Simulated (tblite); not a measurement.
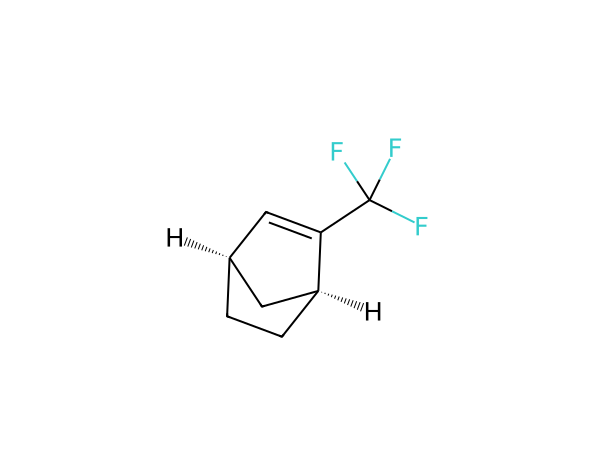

Figure made from data computed with tblite.

2D structure.

**Give its SMILES.**

FC(F)(F)C1=C[C@@H]2CC[C@H]1C2

**What is the molecular formula?**

C8H9F3.

**An optimisation with GFN2-xTB gave a structure of which point group?**

C1.

Time and hardware: the GFN2-xTB harmonic vibrations run behind this (20 atoms in its input) took 0.5 s (wall time) on 2 threads of AMD EPYC 9R45, with a peak memory of 0.18 GiB. The host was shared, so the time is rough.
